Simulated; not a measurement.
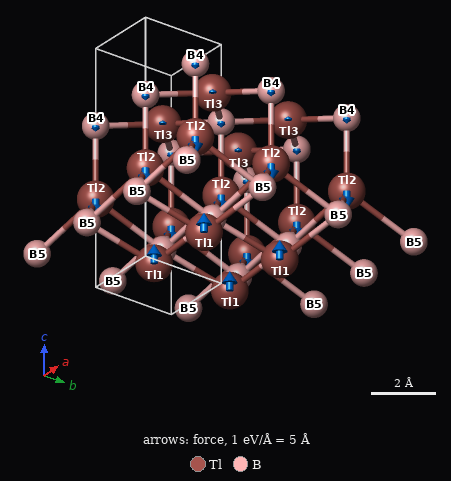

Starting geometry of a crystal of Tl3B2 (a generated structure, set up in P3m1) with the computed forces as blue arrows. Style: ball-and-stick. Shown: the cell of the calculation, repeated 2 × 2 × 1 with one cell outlined, from a free direction.

Computed with an electronic-structure code, DFT PBE, scalar-relativistic, plane waves, PAW.

Input
```yaml
crystal:
  lattice:
    - [4.0001824793, 0.0, 0.0]
    - [-2.0000912397, 3.4642596469, 0.0]
    - [0.0, 0.0, 7.8437913889]
  atoms:
    - { symbol: Tl, position: [0.6666666667, 0.3333333333, 0.0509927971] }
    - { symbol: Tl, position: [0.0, 0.0, 0.3684302186] }
    - { symbol: Tl, position: [0.3333333333, 0.6666666667, 0.7160313218] }
    - { symbol: B, position: [0.0, 0.0, 0.6748704491] }
    - { symbol: B, position: [0.3333333333, 0.6666666667, 0.1896752131] }
basis:
  ecutwfc: 420
kpoints:
  mp_grid: { grid: [12, 12, 6] }
hamiltonian:
  xc: pbe
scf:
  occupations: { method: gaussian, width: 0.1 }
output:
  forces: true
  stress: true
  eigenvalues: true
relax:
  adjacent_minimum: "off"
  f_tol: 0.01
  max_steps: 80
  cell: { stress_tol: 0.05 }
```

Launched with:
```bash
dft run input.yaml --threads 1 --pin off --max-ram 2560MiB --backend cpu --events-out ev --progress --plain --runs-dir out
```

> Is this structure relaxed? If not, where do the atoms go?

It isn't relaxed: the largest force vector, on Tl1, is 0.13 eV/Å. The final displacements follow the starting forces only in part (cosine between the two patterns 0.83). The largest move relative to the cell is that of Tl1, 0.047 Å along +c. Largest moves by element: Tl 0.047 Å, B 0.027 Å. The volume changes by +0.3 %, with a = b 4.000 → 3.994 Å (−0.1 %), c 7.844 → 7.889 Å (+0.6 %). Near-neighbour distances that change, for instance: Tl1–B5 2.553 → 2.531 Å. The space group stays P3m1 (No. 156). After 5 accepted moves (7 points after the start) the energy has fallen by 0.9 meV per atom. Largest force component: 0.13 eV/Å at the start, 0.0028 eV/Å at the end. Pressure: −0.14 GPa at the start and 0.00 GPa at the end. The line search rejected the trial step at point 1 of the run. At 1 point the geometry stayed and the basis and grid were re-selected for the new cell (energy shift of less than 0.05 meV per atom at most each time).

Cost: the PBE cell relaxation behind this (5 atoms in its input) needed 3 min of wall time on one thread of Arm Neoverse V2, with a peak memory of 0.5 GiB. The host was shared, so the time is rough. The program was a development build.
